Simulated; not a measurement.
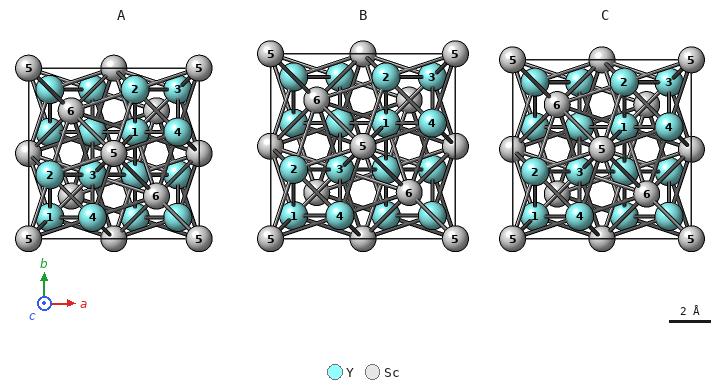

3 geometries from one relaxation of a crystal of Y₂Sc (built on the cubic Laves (C15)_227 type) (coarse preliminary run), in shuffled order. Style: ball-and-stick. Shown: the conventional cell (4 times the calculation's cell), along the c axis. Lengths and directions refer to the drawn axes.

Case: cubic Laves (C15) type (Fd-3m, No. 227).

Computed with DFT PBE, scalar-relativistic, plane waves, PAW. (plane-wave cutoff 420 eV; k-point mesh 4 × 4 × 4; occupations gaussian; smearing width 0.1 eV; no spin polarisation; cell and atoms relaxed; force threshold 0.04 eV/Å; at most 70 steps)

Order the frames from highest to lowest energy.

A, C, B. They are steps 0, 1, 4, at +1.515 eV per cell of the calculation, +0.249 eV per cell of the calculation relative to the last. After 3 accepted moves (4 points after the start) the energy has fallen by 1.515 eV per cell of the calculation. All forces vanish by symmetry, so only the cell relaxes. Pressure: 14.22 GPa at the start and 0.10 GPa at the end. The SCF was repeated once at an unchanged geometry on a basis and grid sized afresh for the cell, which shifted the energy by 1.8 meV per cell of the calculation at most. The atoms keep their places relative to the cell (all moves are under 0.005 Å). Cell: a = b = c 8.373 → 9.076 Å (+8.4 %). Volume +27.4 %. Near-neighbour distances that change, for instance: Sc5–Sc6 3.626 → 3.930 Å, Y1–Sc5 3.471 → 3.763 Å, Y1–Y2 2.960 → 3.209 Å. The space group stays Fd-3m (No. 227). Cost: 13 s on 1 thread of Intel(R) Xeon(R) 6975P-C (Granite Rapids), on a shared host, peak memory 0.51 GiB.
